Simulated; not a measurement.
# The potential step between two gates: 1T-ZrS2 3 layers, AA

Two oppositely charged gates put a neutral stack in a displacement field D. The voltage between them is D/ε₀ times an electrical distance, shorter than the real one because the stack screens.

**Method.** Plane waves with PAW datasets (the program's set soft_1), PBE-D3(BJ); isolated slab, charged sheets 5 Å from the outer atoms behind model barriers, atoms held. Voltages count from the uncharged case.

| run | D/ε₀ (V/nm) | step in an electron's potential, upper less lower gate (eV) |
| --- | --- | --- |
| run 1 | −1.810 | −1.810 |
| run 2 | 0.000 | 0.000 |
| run 3 | 0.905 | 0.905 |
| run 4 | 1.810 | 1.810 |
| run 5 | 2.714 | 2.714 |
| run 6 | 3.619 | ? |

Q: Estimate the withheld value from the rows shown.

A least-squares line through the 5 rows shown has slope 1.0000 and intercept 0.0000; no row lies more than 0.001 eV off it. The size of the slope, 1.000 nm, is the electrical distance; the sheets are 2.438 nm apart, and screening reaches beyond the outer atoms. At 3.619 it gives 1.0000 × 3.619 + 0.0000 = 3.619 eV, beyond the rows fitted. Rounding and scatter of the rows alone allow about ±0.001 eV there.

The run itself gives 3.616 eV: a miss of −0.003 eV, or 0.1 % of the value. Screening stays linear to within 1 % over this range.

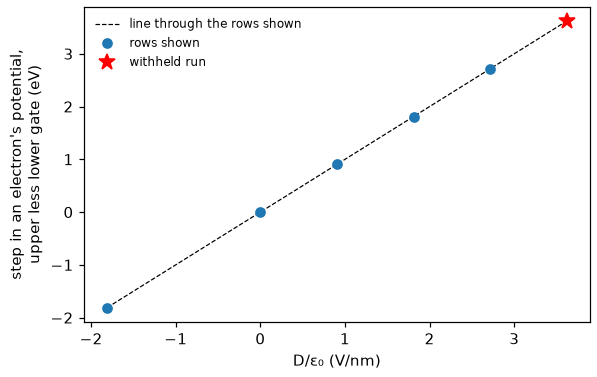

The fit and the withheld run.

**Limits.** The gates are model sheets, not atoms.

Wall times in the study that this comes from, which may hold more runs than are used here (PBE-D3(BJ), ZrS2, 9 atoms, cutoff 420 eV), all on 4 threads of Arm Neoverse V2, shared host:

| run | k-mesh | runs | wall time |
| --- | --- | --- | --- |
| cell relaxation | 12×12×1 | 1 | 86 s |
| SCF, bands and DOS | 24×24×1 | 3 | 95 s to 1.8 min each |
| SCF and bands | 24×24×1 | 3 | 1.8 min each |
